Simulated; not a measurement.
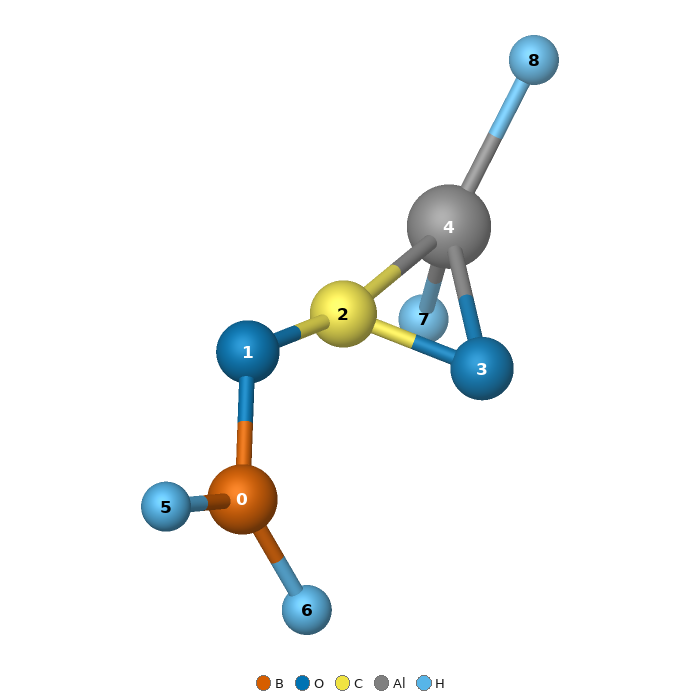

Starting geometry of the run. Atoms are numbered from 0, in the order of the input.

Input file:

```yaml
crystal:
  periodic: [false, false, false]
  atoms:
    - {symbol: B, position_ang: [1.614270, 1.134125, -0.896309]}
    - {symbol: O, position_ang: [0.740616, 1.082306, 0.164757]}
    - {symbol: C, position_ang: [-0.173066, 0.138680, 0.341975]}
    - {symbol: O, position_ang: [-0.780958, -0.330407, -0.644648]}
    - {symbol: Al, position_ang: [-1.466781, -1.158294, 0.992505]}
    - {symbol: H, position_ang: [2.241048, 2.141047, -0.996117]}
    - {symbol: H, position_ang: [1.736213, 0.184726, -1.605865]}
    - {symbol: H, position_ang: [-0.941155, -2.629726, 1.207645]}
    - {symbol: H, position_ang: [-2.881788, -0.608757, 1.418858]}
basis:
  gaussian: {orbitals: def2-SVP}
hamiltonian: {xc: {name: r2SCAN}}
md: {timestep: 1 fs, n_steps: 50, ensemble: nve, temperature: 1500, initial_velocities: maxwell_boltzmann, seed: 138}
```

Command:

```sh
dft run in.yaml --threads 2 --pin off --events-out ev --progress --plain --max-ram 4352MiB
```

Output (its end):

```
mean field -12458.47646513 eV, -457.8405654350 hartree, gradient 2.0e-5 eV, S^2 0.000000; 1 other end points of the search recorded, 0 dependent functions left out
the calculation of the forces begins
reference -12458.47647845 eV, -457.8405659243 hartree; 22, 22 occupied and 72, 72 virtual orbitals, 1023 factors
md step    50: t =    50.00 fs  T =   866.7 K  F+E_penalty+E_count = -12458.47646513 eV  E_kin = 0.784180 eV  conserved = -12457.69228474 eV  (30 SCF iters)
Total energy: -12458.47647845 eV, -457.8405659243 hartree
Atom 0 at     1.636397     1.331832    -0.931445 Å, force     0.253203     0.695450     0.664804 eV/Å
Atom 1 at     0.784457     1.001126     0.132438 Å, force     1.048995     0.310283    -0.043150 eV/Å
Atom 2 at    -0.080293    -0.002813     0.311279 Å, force    -1.250209     0.567294    -1.399633 eV/Å
Atom 3 at    -0.742608    -0.352135    -0.706198 Å, force     0.098303    -0.376360     1.329167 eV/Å
Atom 4 at    -1.556307    -1.141308     1.089660 Å, force    -0.938024     1.160713    -1.155380 eV/Å
Atom 5 at     2.210675     2.463860    -0.849539 Å, force    -0.812606    -1.183500    -0.023283 eV/Å
Atom 6 at     1.906534     0.550878    -1.818632 Å, force    -0.227055    -0.013655     0.223011 eV/Å
Atom 7 at    -0.980025    -2.560340     1.057271 Å, force     0.006187    -0.784791     0.353605 eV/Å
Atom 8 at    -3.233754    -0.622693     1.267300 Å, force     1.821206    -0.375433     0.050859 eV/Å
Dipole moment:     0.134991     0.067459     0.206329 e Å
```

The calculation finished and met its thresholds.

The calculation behind this (9 atoms in its input) took 2 min of wall time on 2 threads of Arm Neoverse V2. The host was shared with other jobs. The program was a development build.
